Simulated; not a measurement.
**TiSi (model cell, started as CsCl type): following an unstable mode**

Wanted: the energy along a soft mode of TiSi (model cell, started as CsCl type) and the structure at the end.

Program: an electronic-structure code. Level of theory: DFT PBEsol, scalar-relativistic, plane waves, PAW. Results are calculated unless marked as measured.

The structure was built from a prototype and need not be the compound's stable phase.

### 1. Starting point

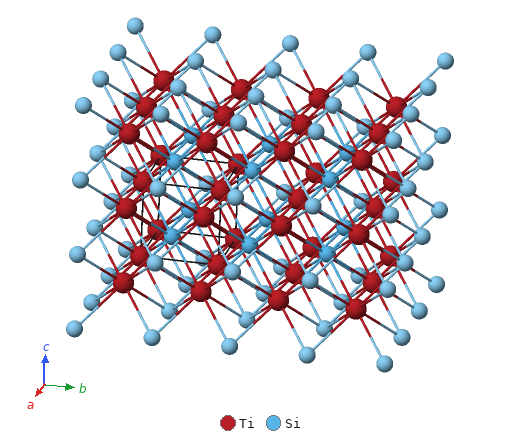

The starting structure, seen slightly off an axis (titanium red, silicon blue). 2×3×2 cells are drawn. Some periodic images of atoms are drawn too.

### 2. Response at finite wavevector

The cell comes from relaxations at this level that are not shown. Stability and thermal properties need the whole zone. Linear response on a 4×4×4 q mesh gives force constants as far as a supercell of that size would.

File input.yaml:

```yaml
crystal:
  lattice:
    - [3.0785452698, 0.0, 0.0]
    - [0.0, 3.0785452698, 0.0]
    - [0.0, 0.0, 3.0785452698]
  atoms:
    - { symbol: Ti, position: [0.0, 0.0, 0.0] }
    - { symbol: Si, position: [0.5, 0.5, 0.5] }
kpoints:
  mp_grid: { grid: [12, 12, 12] }
hamiltonian:
  xc: pbesol
scf:
  occupations: { method: methfessel_paxton, width: 0.15 }
output:
  eigenvalues: true
phonons:
  method: dfpt
  qmesh: [4, 4, 4]
  temperatures: { t_max: 1000, t_step: 50 }
  qpath:
    path:
      - [[0.0, 0.0, 0.0], [0.0, 0.5, 0.0], [0.5, 0.5, 0.0], [0.0, 0.0, 0.0], [0.5, 0.5, 0.5], [0.0, 0.5, 0.0]]
      - [[0.5, 0.5, 0.5], [0.5, 0.5, 0.0]]
    npoints: 10
```

The run is started by

```console
dft run input.yaml --threads 4 --pin off --max-ram 7168MiB --backend cpu --events-out ev --progress --plain --runs-dir out
```

Numbers of over 12 decimals in the logs are rounded to 6 here.

The program printed:

```text
Engine: dft, aarch64-unknown-linux-gnu
Pseudopotentials: kind: paw
Pseudopotential: Ti, paw, valence charge 12, recommended cutoff 420 eV (normal), Ti.paw
Pseudopotential: Si, paw, valence charge 4, recommended cutoff 420 eV (normal), Si.paw
Functional definition: PBEsol
  exchange = pbesol_x
  correlation = pbesol_c
Crystal: 2 atoms, lattice volume = 29.177 Å³
Basis set: ecut = 420 eV, 587 PW (Γ), exchange–correlation on 48×48×48 points (8 copies of the dense FFT grid, shifted against one another)
Bands: 12, of which v1, the nominal top of the filled ones, is band 8 counted from 1 (7 counted from 0)
Symmetry: 48 space group operations
k-points: 84 of 1728
Non-local potential: Ti, projectors of the file, l = 0: 3, l = 1: 2, l = 2: 3, l = 3: 1
Non-local potential: Si, projectors of the file, l = 0: 2, l = 1: 2, l = 2: 2
PAW form: soft (Blöchl's): semilocal exchange-correlation on the pseudo side does not see the compensation charge
PAW frozen core: Ti, regenerated for the run's functional, and the local potential with it (the file was generated under x = pbe(κ = 0.804, μ = 0.219515), c = pbe(β = 0.066725))
PAW frozen core: Si, regenerated for the run's functional, and the local potential with it (the file was generated under x = pbe(κ = 0.804, μ = 0.219515), c = pbe(β = 0.066725))
PAW one-centre angular grid: Ti, 590 points (default); XC on 64 Gauss nodes
PAW one-centre angular grid: Si, 110 points (default); XC on 64 Gauss nodes
Initial density: superposition of atomic densities (neutral atoms: chi_scale 0, normalization atom), corrected by the library's trained network
Initial wavefunctions: pseudopotential atomic-orbital guess
Functional: x = pbesol(κ = 0.804, μ = 0.123457), c = pbesol(β = 0.046)
SCF iter   1: F=—  HF=-3096.096648 eV  |F-HF|=—  |Δ(HF+E_count)|=         —  Δρ=5.16e-3  dr2=1.29e-2  ethr=1.77e-3  ⟨swp⟩=5.0  Hψ=5329  notcnv=0
preconditioner: auto → none  [metal: Δε(μ)=0.028 eV  Ē_g=6.026 eV  σ=0.150 eV  W_gap=0.16  n_scr=6 (ndim 8)  ℏωp=19.4 eV  f_vac=0.000  D(μ)=3.27/eV (n_scr^D=32)  sad-step TF]
SCF iter   2: F=—  HF=-3096.095235 eV  |F-HF|=—  |Δ(HF+E_count)|=   1.41e-3  S|Δr|=    0.00e0  Δρ=3.84e-3  dr2=8.04e-3  ethr=8.09e-5  ⟨swp⟩=1.0  Hψ=1680  notcnv=0
SCF iter   3: F=—  HF=-3096.093582 eV  |F-HF|=—  |Δ(HF+E_count)|=   1.65e-3  S|Δr|=    0.00e0  Δρ=7.31e-4  dr2=9.36e-5  ethr=5.03e-5  ⟨swp⟩=2.1  Hψ=1221  notcnv=0
SCF iter   4: F=—  HF=-3096.093572 eV  |F-HF|=—  |Δ(HF+E_count)|=   1.04e-5  S|Δr|=    0.00e0  Δρ=1.40e-4  dr2=1.37e-6  ethr=5.85e-7  ⟨swp⟩=2.6  Hψ=1625  notcnv=0
SCF iter   5: F=—  HF=-3096.093572 eV  |F-HF|=—  |Δ(HF+E_count)|=   1.35e-7  S|Δr|=    0.00e0  Δρ=1.13e-5  dr2=4.34e-8  ethr=8.54e-9  ⟨swp⟩=2.4  Hψ=1352  notcnv=0
SCF iter   6: F=—  HF=-3096.093572 eV  |F-HF|=—  |Δ(HF+E_count)|=   6.91e-9  S|Δr|=    0.00e0  Δρ=1.30e-6  dr2=4.16e-10  ethr=2.71e-10  ⟨swp⟩=2.3  Hψ=1329  notcnv=0
SCF iter   7: F=-3096.093572 eV  HF=-3096.093572 eV  |F-HF|=9.09e-13  |Δ(HF+E_count)|=  5.32e-11  S|Δr|=    0.00e0  Δρ=5.66e-8  dr2=6.68e-13  ethr=1.00e-12  ⟨swp⟩=3.9  Hψ=4266  notcnv=0
SCF 1 converged in 7 iterations: F = -3096.093572 eV  dr2 = 6.68e-13
  greatest PAW one-centre occupation: 0.999 electrons in one spin orbital (limit 2), on the Ti atom at site 0 (counted from 0), in its partial waves of l = 0
Initial density: read from a saved state, or passed on in memory by an earlier SCF of this step, an earlier step, the calling program or the single point that the run made first
iter 1 solved again at ethr=6.88e-9 eV; its pass at ethr=3.10e-3 eV (dr2=1.10e-6 eV) is discarded
SCF iter   1: F=—  HF=-3096.093572 eV  |F-HF|=—  |Δ(HF+E_count)|=         —  Δρ=6.35e-8  dr2=3.84e-13  ethr=6.88e-9  ⟨swp⟩=3.0  Hψ=8410  notcnv=0
eigensolver tolerance schedule: the retry pair's looser diagonalisation over-reported the residual by 2867937.90 of it (diagonalisation noise at an unbounded share of the residual, at the tolerance the schedule requests for it); recorded, not acted on — ethr = c·dr2/N_el stays at c = 1.0e-1
preconditioner: auto → none  [metal: Δε(μ)=0.025 eV  Ē_g=6.052 eV  σ=0.150 eV  W_gap=0.14  n_scr=6 (ndim 8)  ℏωp=19.4 eV  f_vac=0.000  D(μ)=3.28/eV (n_scr^D=32)]
SCF iter   2: F=-3096.093572 eV  HF=-3096.093572 eV  |F-HF|=1.36e-12  |Δ(HF+E_count)|=  9.81e-10  S|Δr|=    0.00e0  Δρ=5.56e-8  dr2=1.16e-12  ethr=1.00e-12  ⟨swp⟩=4.2  Hψ=3676  notcnv=0
SCF 2 converged in 2 iterations: F = -3096.093572 eV  dr2 = 1.16e-12
phonons: the bands overlap, so this run is a metal and interpolates without the dipole-dipole term. If the crystal is really an insulator or semiconductor, its LO-TO splitting is missing
NSCF: frozen V_eff on 84 k-points
NSCF: frozen V_eff on 196 k-points
DFPT response loops at q = (0, 0, 0) (fractional): preconditioner auto → Kerker (q_TF=auto, 2.468 Å⁻¹) (partly filled bands, converged f_vac=0.000); β = 1.00, the filter's whole step (`scf.mixing.beta` (0.50) is not read by the response loops under this deck's `scf.mixing.preconditioner`; to damp them name `kerker` or `kerker_dos`, under which they read `scf.mixing.beta`, and type it under 1.00, their step now; both keys bind the ground state too); Broyden in place of MSR1
NSCF: frozen V_eff on 1176 k-points
DFPT response loops at q = (0, 0, 0.25) (fractional): mixed as the last ones told, above
NSCF: frozen V_eff on 686 k-points
DFPT response loops at q = (0, 0, -0.5) (fractional): mixed as the last ones told, above
NSCF: frozen V_eff on 2016 k-points
DFPT response loops at q = (0, 0.25, 0.25) (fractional): mixed as the last ones told, above
NSCF: frozen V_eff on 1176 k-points
DFPT response loops at q = (0, 0.25, -0.5) (fractional): mixed as the last ones told, above
NSCF: frozen V_eff on 686 k-points
DFPT response loops at q = (0, -0.5, -0.5) (fractional): mixed as the last ones told, above
NSCF: frozen V_eff on 1872 k-points
DFPT response loops at q = (0.25, 0.25, 0.25) (fractional): mixed as the last ones told, above
NSCF: frozen V_eff on 2016 k-points
DFPT response loops at q = (0.25, 0.25, -0.5) (fractional): mixed as the last ones told, above
NSCF: frozen V_eff on 1176 k-points
DFPT response loops at q = (0.25, -0.5, -0.5) (fractional): mixed as the last ones told, above
NSCF: frozen V_eff on 392 k-points
DFPT response loops at q = (-0.5, -0.5, -0.5) (fractional): mixed as the last ones told, above
SCF converged after 7 iterations
Stability not checked: this state was not tested for a lower state beside it, because cold or Methfessel-Paxton smearing, or corrected tetrahedra, fill the levels in a way that the test cannot read (fill_not_monotonic; see scf.lower_state_search)
Free energy (F): -3096.093572 eV
Harris-Foulkes:  -3096.093572 eV  (|F-HF|=9.09e-13)
Internal energy: -3096.093027 eV  (E = F + TS)
E sigma→0 (E₀):  -3096.093436 eV
Entropy (-TS):   -0.000545 eV (-0.273 meV/atom)
Fermi energy:    13.264895 eV
Step filling:    the computed levels leave a gap of 0.0152 eV = 0.1 smearing widths at the electron count; against every level under it full and every level over it empty, smearing changes F+E_penalty+E_count by +0.143 meV and its σ→0 estimate by +0.279 meV
--- Per-component energies (eV) ---
  E_band       = -127.331636
  E_kinetic    = 316.728291
  E_local      = -928.353150  (includes V_loc(G=0)·N_el)
  E_nonlocal   = 35.761761
  E_hartree    = 396.685520
  E_xc         = -153.543836
  E_vxc        = -171.172234  (∫ρ·V_xc dr)
  E_paw        = -1521.796854  (= ΣΔE_a)
  E_vpaw       = -173.667486  (= ΣTr[D̂ρ^β])
  E_aug_tail   = 0.000117  (compensation charges beyond the density's cutoff)
  E_ewald      = -1241.745820
  E_core_change = 0.170945  (= ΣΔE_core)
  E_smearing   = -0.000545  (= −TS)
  E_closure    = 0.000000  (closes the sum)
  Σ components = -3096.093572   (vs F -3096.093572, Δ=0.00e0)
--- Band table (eV; the first three rows and the last of 84) ---
  k-point 0: bands = [... 4 lower, 1.8219, 11.6352, 11.6352, 15.3784, 15.3784, 15.3784, 15.8607, 15.8607]
  k-point 1: bands = [... 4 lower, 1.9355, 11.4739, 11.6951, 14.8276, 14.8276, 15.3964, 15.6207, 16.4861]
  k-point 2: bands = [... 4 lower, 2.2703, 10.8903, 11.8669, 14.1820, 14.1820, 15.3517, 15.4461, 17.3627]
  k-point 83: bands = [... 4 lower, 8.8864, 8.8864, 8.8864, 9.8629, 16.2695, 16.2695, 16.2695, 16.6097]
--- Phonons (Γ-DFPT): 2 representative perturbations + reference (Σ response iterations 6) ---
  ASR residual: 8.262e-6 → 0.000e0 eV/Å²; symmetrization residual: 1.590e-6 eV/Å²
  ASR residual per site (eV/Å²): 8.26e-6 3.03e-6
  Γ frequencies (cm⁻¹): 0.00 0.00 0.00 275.55 275.55 275.55
--- Phonons (arbitrary-q DFPT): 10 irreducible q on the 4×4×4 mesh ---
  q = [0.0000, 0.0000, 0.0000] (star 1, of the zone-centre solve; hermiticity 6.44e-7, symmetrization 4.24e-12): -0.00 -0.00 0.00 275.55 275.55 275.55
  q = [0.0000, 0.0000, 0.2500] (star 6, 4 solved perturbations in 1848 linear systems a pass and spin channel, the states on 588 of 1728 k-point pairs; hermiticity 9.69e-7, symmetrization 3.17e-12): -119.40 -119.40 -107.96 261.22 261.22 279.04
  q = [0.0000, 0.0000, -0.5000] (star 3, 4 solved perturbations in 1078 linear systems a pass and spin channel, the states on 343 of 1728 k-point pairs; hermiticity 2.64e-14, symmetrization 1.57e-12): -114.28 -114.28 166.98 181.79 188.51 188.51
  q = [0.0000, 0.2500, 0.2500] (star 12, 4 solved perturbations in 3108 linear systems a pass and spin channel, the states on 1008 of 1728 k-point pairs; hermiticity 6.93e-7, symmetrization 7.64e-14): -193.58 -56.26 148.64 182.59 253.70 301.22
  q = [0.0000, 0.2500, -0.5000] (star 12, 6 solved perturbations on 588 of 1728 k-point pairs; hermiticity 2.73e-7, symmetrization 9.99e-15): -140.37 -94.76 107.84 203.60 266.76 271.35
  q = [0.0000, -0.5000, -0.5000] (star 3, 4 solved perturbations in 1078 linear systems a pass and spin channel, the states on 343 of 1728 k-point pairs; hermiticity 2.70e-8, symmetrization 4.10e-13): -191.42 -191.42 130.60 175.98 304.80 304.80
  q = [0.2500, 0.2500, 0.2500] (star 8, 2 solved perturbations on 936 of 1728 k-point pairs; hermiticity 4.59e-7, symmetrization 1.08e-12): -146.03 -146.03 83.82 242.20 264.84 264.84
  q = [0.2500, 0.2500, -0.5000] (star 12, 4 solved perturbations in 3108 linear systems a pass and spin channel, the states on 1008 of 1728 k-point pairs; hermiticity 3.17e-7, symmetrization 3.01e-13): -127.21 -111.69 128.73 175.92 265.79 274.12
  q = [0.2500, -0.5000, -0.5000] (star 6, 4 solved perturbations in 1848 linear systems a pass and spin channel, the states on 588 of 1728 k-point pairs; hermiticity 2.33e-9, symmetrization 2.51e-13): -110.17 -110.17 158.00 173.70 256.47 256.47
  q = [-0.5000, -0.5000, -0.5000] (star 1, 2 solved perturbations on 196 of 1728 k-point pairs; hermiticity 1.55e-14, symmetrization 2.55e-12): 80.87 80.87 80.87 164.57 164.57 164.57
  sum rule: each row above includes the acoustic sum rule's correction from the zone centre's row sums; it moved no ω² by more than (0.22 cm⁻¹)²
  mesh force constants: q→R imaginary residual 8.76e-18; ASR residual 8.262e-6 → 0.000e0 eV/Å²; symmetrization residual 1.998e-15 eV/Å²
  interpolated dispersion: 62 rows × 6 modes
  density of states and harmonic sums: on the 20×20×20 q-mesh, interpolated from the force constants of a 4×4×4 supercell (no non-analytic term)
  largest difference from the sums on the solved wave vectors: F 4.00e-2 eV, S 5.10e-5 and C_V 1.37e-5 eV/K
  zero-point energy: 0.052374 eV/cell   skipped modes (ω ≤ 0): 559, of them read as no rigid motion or as one in doubt: 556 (1.950e0 modes/cell left out, lowest -193.58 cm⁻¹)   left out of the sums: 3.25e-1 of the cell's modes: C_V's classical limit lies that fraction below 3 k_B per atom; for a crystal, a wire or a layer, F and S can be off by more, and a phonons.interpolated_qmesh denser along its periods is the remedy for the sampling
```

The job ended after 2 min (4 threads of Arm Neoverse V2, shared host; peak memory 1.2 GiB; 7.5 min of CPU time).

In the SCF lines HF is the Harris–Foulkes energy and dr2 the Hartree energy of the density residual, in eV; the loop may stop once dr2 is under the threshold and the program's other checks hold. Hψ counts applications of the Hamiltonian.

Numbers from this step:

| Quantity | Value |
| --- | --- |
| volume per atom | 14.59 Å³ |
| gap on the k-mesh | 0 eV |
| sum-rule residual before enforcement | 8.26e-6 eV/Å² |
| lowest frequency on the path | -193.6 cm⁻¹ |
| point group | m-3m |
| highest frequency on the path or at a solved wavevector | 304.8 cm⁻¹ |
| highest optical mode at the zone centre (no LO-TO term) | 275.6 cm⁻¹ |
| lowest optical zone-centre mode | 275.6 cm⁻¹ |
| lowest mode on the q mesh (acoustic modes at Γ apart) | -193.6 cm⁻¹ |

Frequencies (cm⁻¹) solved at each irreducible wavevector; negative means imaginary. Frequencies by wavevector, by row:

```csv
q in reciprocal lattice units,star,mode 1,mode 2,mode 3,mode 4,mode 5,mode 6
0 0 0,1,0,0,0,275.6,275.6,275.6
0 0 0.25,6,-119.4,-119.4,-108,261.2,261.2,279
0 0 -0.5,3,-114.3,-114.3,167,181.8,188.5,188.5
0 0.25 0.25,12,-193.6,-56.3,148.6,182.6,253.7,301.2
0 0.25 -0.5,12,-140.4,-94.8,107.8,203.6,266.8,271.4
0 -0.5 -0.5,3,-191.4,-191.4,130.6,176,304.8,304.8
0.25 0.25 0.25,8,-146,-146,83.8,242.2,264.8,264.8
0.25 0.25 -0.5,12,-127.2,-111.7,128.7,175.9,265.8,274.1
0.25 -0.5 -0.5,6,-110.2,-110.2,158,173.7,256.5,256.5
-0.5 -0.5 -0.5,1,80.9,80.9,80.9,164.6,164.6,164.6
```

Interpolated from a 4×4×4 q mesh. Phonon branches along the path, in cm⁻¹:

```
    point  branch 1  branch 2  branch 3  branch 4  branch 5  branch 6
        Γ         0         0         0       276       276       276
        X      -114      -114       167       182       188       188
        M      -191      -191       131       176       305       305
        Γ         0         0         0       276       276       276
        R        81        81        81       165       165       165
        X      -114      -114       167       182       188       188
jump to R        81        81        81       165       165       165
        M      -191      -191       131       176       305       305
```

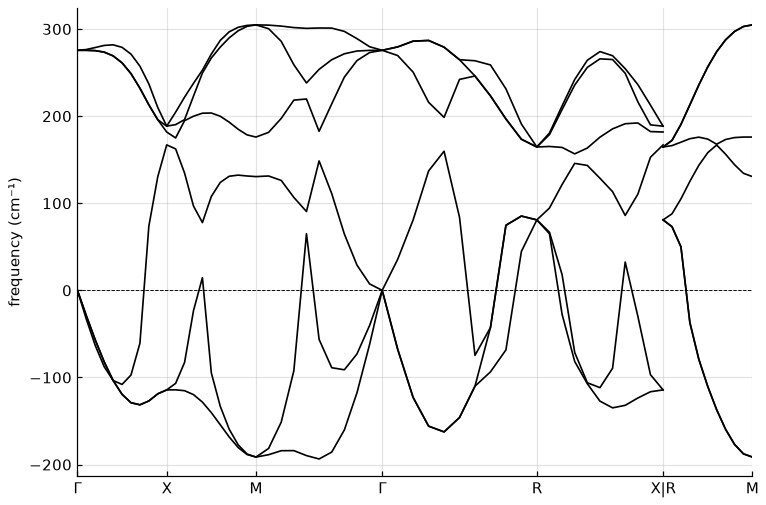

Phonon branches along the path.

Symmetry leaves 10 wavevectors to solve. The lowest mode among them, the acoustic zeros apart, lies at q = (0, 0.25, 0.25) and is imaginary, 193.6i cm⁻¹, so the energy falls along it.

### 3. The mode frozen in, largest atomic shift 0 Å

The mode followed lies at q = (0, 0.25, 0.25) with frequency 193.6i cm⁻¹, the softest among the wavevectors solved. At small amplitude the distorted cell has space group no. 51 by a symmetry search on the positions. The undistorted cell that holds it gives the zero of energy on the same k mesh.

System of this step: TiSi (model cell, started as CsCl type). It takes space group Pm-3m (No. 221, cubic). Conventional cell: a = 3.079 Å, b = 3.079 Å, c = 3.079 Å, α = 90.00°, β = 90.00°, γ = 90.00°. Nearest to Ti lie 8 Si at 2.67 Å. Nearest to Si lie 8 Ti at 2.67 Å. Farther neighbours are not listed.

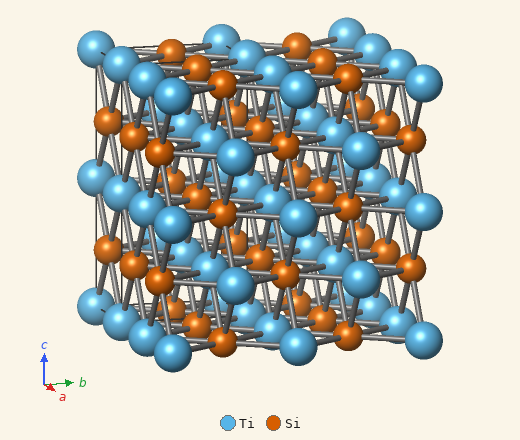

The cell of this step (titanium blue, silicon orange). 3×2×1 cells are drawn. Some periodic images of atoms are drawn too.

File input.yaml:

```yaml
crystal:
  lattice:
    - [3.0785452698, 0.0, 0.0]
    - [0.0, 3.0785452698, -3.0785452698]
    - [0.0, 6.1570905396, 6.1570905396]
  atoms:
    - { symbol: Ti, position: [0.0, 0.5, 0.25] }
    - { symbol: Ti, position: [0.0, 0.0, 0.5] }
    - { symbol: Ti, position: [0.0, 0.5, 0.75] }
    - { symbol: Ti, position: [0.0, 0.0, 0.0] }
    - { symbol: Si, position: [0.5, 0.0, 0.25] }
    - { symbol: Si, position: [0.5, 0.5, 0.5] }
    - { symbol: Si, position: [0.5, 0.0, 0.75] }
    - { symbol: Si, position: [0.5, 0.5, 0.0] }
kpoints:
  mp_grid: { grid: [10, 8, 4] }
hamiltonian:
  xc: pbesol
scf:
  occupations: { method: methfessel_paxton, width: 0.15 }
output:
  forces: true
  stress: true
  eigenvalues: true
```

The program printed:

```text
[...]
Crystal: 8 atoms, lattice volume = 116.707 Å³
Basis set: ecut = 420 eV, 2253 PW (Γ), exchange–correlation on 48×60×120 points (8 copies of the dense FFT grid, shifted against one another)
Bands: 40, of which v1, the nominal top of the filled ones, is band 32 counted from 1 (31 counted from 0)
Symmetry: 32 space group operations
[...]
k-points: 90 of 320
[...]
k-point 0: bands = [... 28 lower, 11.6874, 13.2438, 13.2438, 13.7302, 13.7302, 14.0402, 14.0402, 14.6783, ... 4 higher]
  k-point 1: bands = [... 28 lower, 12.0948, 13.1147, 13.3398, 13.7149, 13.9139, 13.9702, 14.0869, 14.4278, ... 4 higher]
  k-point 2: bands = [... 28 lower, 12.7234, 12.7234, 13.8065, 13.8065, 13.8232, 13.8232, 14.2216, 14.2216, ... 4 higher]
  k-point 89: bands = [... 28 lower, 12.5553, 12.5553, 12.5553, 12.5553, 14.0068, 14.0068, 14.0068, 14.0068, ... 4 higher]
[key lines of the parts left out:]
SCF converged after 6 iterations
Free energy (F): -12384.380465 eV
Fermi energy:    13.263953 eV
P = ⅓ Tr σ = 0.1289 GPa (1.289 kbar)
```

Run time: 4.6 s. Hardware: 4 threads; peak memory 0.63 GiB.

Numbers from this step:

| Quantity | Value |
| --- | --- |
| pressure | 0.1289 GPa |
| energy from the undistorted cell | 0 meV/atom |

The run ends at a pressure of 0.13 GPa.

### 4. The mode frozen in, largest atomic shift 0.6 Å

The atoms are moved along the unstable eigenvector, the largest shift by 0.6 Å, with the cell fixed.

input.yaml, the sections that differ from step 3:

```yaml
crystal:
  lattice:
    - [3.0785452698, 0.0, 0.0]
    - [0.0, 3.0785452698, -3.0785452698]
    - [0.0, 6.1570905396, 6.1570905396]
  atoms:
    - { symbol: Ti, position: [0.0, 0.5, 0.25] }
    - { symbol: Ti, position: [0.0, -0.1271354108, 0.5] }
    - { symbol: Ti, position: [0.0, 0.5, 0.75] }
    - { symbol: Ti, position: [0.0, 0.1271354108, 0.0] }
    - { symbol: Si, position: [0.5, 0.0, 0.25] }
    - { symbol: Si, position: [0.5, 0.3621868345, 0.5] }
    - { symbol: Si, position: [0.5, 0.0, 0.75] }
    - { symbol: Si, position: [0.5, 0.6378131655, 0.0] }
# kpoints, hamiltonian, scf, output: as in step 3
```

The program printed:

```text
[...]
Crystal: 8 atoms, lattice volume = 116.707 Å³
Basis set: ecut = 420 eV, 2253 PW (Γ), exchange–correlation on 48×60×120 points (8 copies of the dense FFT grid, shifted against one another)
Bands: 40, of which v1, the nominal top of the filled ones, is band 32 counted from 1 (31 counted from 0)
Symmetry: 8 space group operations
[...]
k-points: 90 of 320
[...]
k-point 0: bands = [... 28 lower, 11.9515, 13.1265, 13.1803, 13.8523, 13.9068, 13.9075, 13.9402, 14.0847, ... 4 higher]
  k-point 1: bands = [... 28 lower, 12.3897, 13.0473, 13.1622, 13.6674, 13.7908, 13.8758, 13.9986, 14.2420, ... 4 higher]
  k-point 2: bands = [... 28 lower, 12.8966, 12.8966, 13.2202, 13.2202, 13.7933, 13.7933, 14.1791, 14.1791, ... 4 higher]
  k-point 89: bands = [... 28 lower, 12.6375, 12.6375, 12.9805, 12.9805, 13.3271, 13.3271, 13.4437, 13.4437, ... 4 higher]
[key lines of the parts left out:]
SCF converged after 7 iterations
Free energy (F): -12385.398899 eV
Fermi energy:    13.357787 eV
P = ⅓ Tr σ = -1.8165 GPa (-18.165 kbar)
```

Run time: 5.2 s. Hardware: 4 threads; peak memory 0.64 GiB; 20 s of CPU time.

Numbers from this step:

```
pressure                         : -1.817 GPa
energy from the undistorted cell : -127.2 meV/atom
```

The energy, extrapolated to zero smearing, is -127.17 meV/atom against the undistorted cell.

The run ends at a pressure of -1.82 GPa, with forces up to 0.18 eV/Å.

(Continued in part 2 of 2.)

[Logs are printed without paths, hosts, clocks, repeated set-up lines and the standing remarks that a program may print on its own settings, such as how far it seeks lower states.]

[Hosts, paths, dates, database ids (printed as entryN), source tags and the programs' standing remarks are cut or masked in the printed files.]
